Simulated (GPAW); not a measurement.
# Where the electrons go in TlBr

TlBr in the cubic space group Fm3̄m, with a = 6.762 Å. The map shows the electron density less that of free, spherical, neutral atoms set at the same places, in a plane through a Tl atom and its nearest Br neighbour. It comes from a density by PBE in GPAW (a 450 eV cutoff and 5 × 5 × 5 k-points). The geometry is the one relaxed with PBE. Green marks more electrons than in the free atoms, pink fewer; grey discs hide the 0.65 Å about each nucleus in or near the plane.

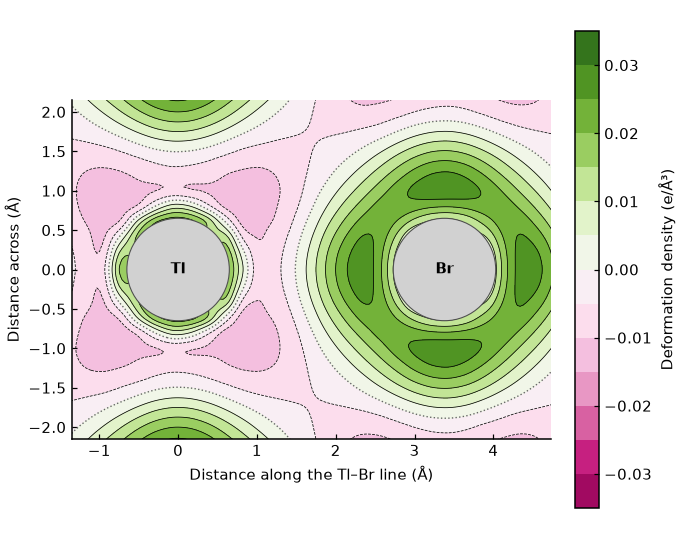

Tl and Br are 3.38 Å apart. Along the line between them the deformation density peaks 0.99 Å from Br, at 0.030 e/Å³; halfway it is 0.008 e/Å³. Counted over the region closer to an atom than to any other, the charges are Br −0.27 e and Tl +0.27 e (positive where electrons were lost). This is not the usual form of TlBr, which has the space group Pm3̄m.

Values given without a source come from calculations.

Run time: 5.7 s on 4 MPI ranks of Arm Neoverse V1, shared host (GPAW, SCF and density, PBE, TlBr, 2 atoms, k-mesh 5×5×5, cutoff 450 eV).
